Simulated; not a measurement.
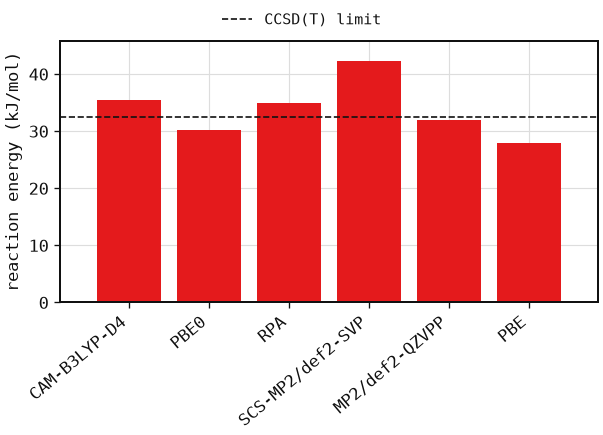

Electronic reaction energy of GeSiH₄OClF ([F][GeH]([Cl])[O][SiH3]) + CH₅N (CN) → CH₅ClFGeN (C[NH][GeH]([F])[Cl]) + SiH₄O (O[SiH3]) (SMILES in brackets) at several levels (functionals in def2-TZVPP unless a basis is named), isolated molecules at PBE0-D4 triple-zeta geometries, minima by their frequencies, no zero-point or thermal terms. The line is frozen-core CCSD(T) at the basis limit (MP2 extrapolated from triple and quadruple zeta, plus CCSD(T) less MP2 in a smaller set). RPA holds a correlation term that converges slowly with the basis, so part of the distance to the limit is basis error. No dispersion term is added to PBE0 and PBE. The distance of SCS-MP2/def2-SVP and MP2/def2-QZVPP to the limit includes basis error.

Question: What range do the values span, the line included?

Answer: From 27.9 kJ/mol (PBE) to 42.4 kJ/mol (SCS-MP2/def2-SVP).

Question: Which level comes closest to the line (CCSD(T) limit), and which misses most?

Answer: Closest MP2/def2-QZVPP (31.9 kJ/mol), against 32.6 kJ/mol; farthest SCS-MP2/def2-SVP (42.4 kJ/mol).

Known limits of this run: no scalar relativity up to krypton; outer-core shells are correlated without core-valence functions, which makes the correlated values less sure; one conformer of each flexible molecule.
